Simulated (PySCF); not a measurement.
# C5H9F3OSi (SMILES C[C@H](C(=O)C[SiH3])C(F)(F)F): what the fields show

```csv
atom,x (Å),y (Å),z (Å)
C,-1.5414,-1.3601,-0.4623
C,-0.8747,-0.0143,-0.1903
C,0.3107,-0.1695,0.7869
O,0.3010,-1.0237,1.6356
C,1.4377,0.7542,0.5483
Si,2.6503,-0.0961,-0.6799
C,-1.8806,0.9386,0.4401
F,-2.9251,1.1724,-0.3743
F,-1.3416,2.1455,0.6960
F,-2.3878,0.4943,1.5902
H,-0.8514,-2.0060,-0.9988
H,-2.4433,-1.2312,-1.0556
H,-1.7965,-1.8358,0.4820
H,-0.5374,0.4597,-1.1169
H,1.9738,0.9253,1.4800
H,1.1043,1.7061,0.1430
H,1.9455,-0.3159,-1.9466
H,3.7621,0.8320,-0.8742
H,3.0848,-1.3663,-0.1107
```

Geometry: GFN2-xTB.

Method: PBE0/pcSseg-1, SCF density, gas phase, non-relativistic in PySCF.

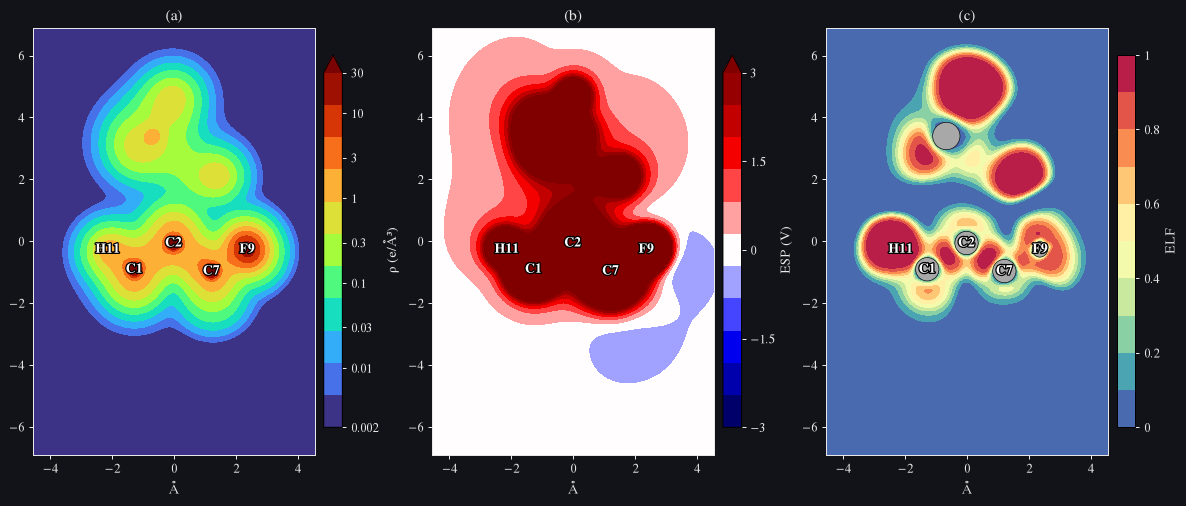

Figure 1. (a) total electron density; (b) molecular electrostatic potential; (c) electron localisation function on the plane of atoms C1, C2 and C7. Grey discs cover the atomic cores in the ELF map.

What do the fields say about this system?

The section cuts through C, F and H sites. C–F (1.35 Å): ρ is about 2.3 e/Å³ halfway, with its minimum of 1.9 e/Å³ about 0.5 Å from C; the ELF peaks at about 0.85 between the atoms: a shared but strongly polarised pair. C–H (1.09 Å): ρ is about 2 e/Å³ halfway; the ELF climbs to about 1 towards the hydrogen, as it does in any bond to H; a covalent bond by its length. C–C (1.52 Å): ρ is about 1.8 e/Å³ halfway; the ELF peaks at about 0.95 between the atoms: localised, covalent bonding. The ELF also peaks beside F9, away from the bonds: lone-pair regions. In this plane, outside the dense part of the molecule, the potential is most negative (−0.6 V) near F9.

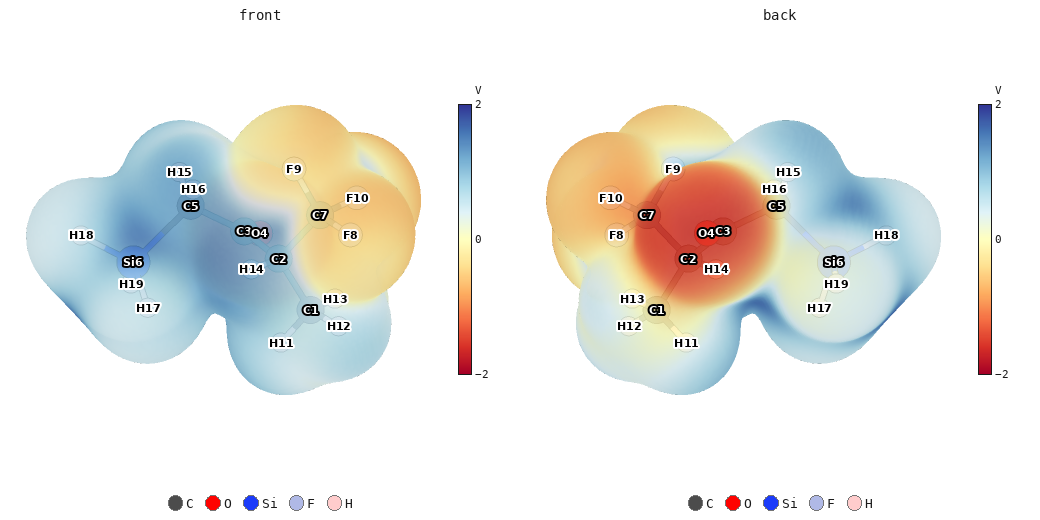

Figure 2. The electrostatic potential painted on the density surface at 0.002 e/bohr³, seen from the front and from behind; the colour scale runs from red (negative) to blue (positive).

Where is the surface potential most negative and most positive?

The most negative region (about −1.5 V, or −35 kcal/mol for a unit charge) lies over O4, the most positive (about +1.6 V, or +37 kcal/mol for a unit charge) over Si6. O4 is a likely acceptor of a hydrogen bond.

What dipole moment does the calculation give?

Its dipole moment is 3.28 D.

The PBE0/pcSseg-1 NMR shielding run behind this (19 atoms in its input) needed 2.8 min on one thread of Intel Xeon at 2.5 GHz, with a peak memory of 1.1 GiB. The host was shared with other jobs.
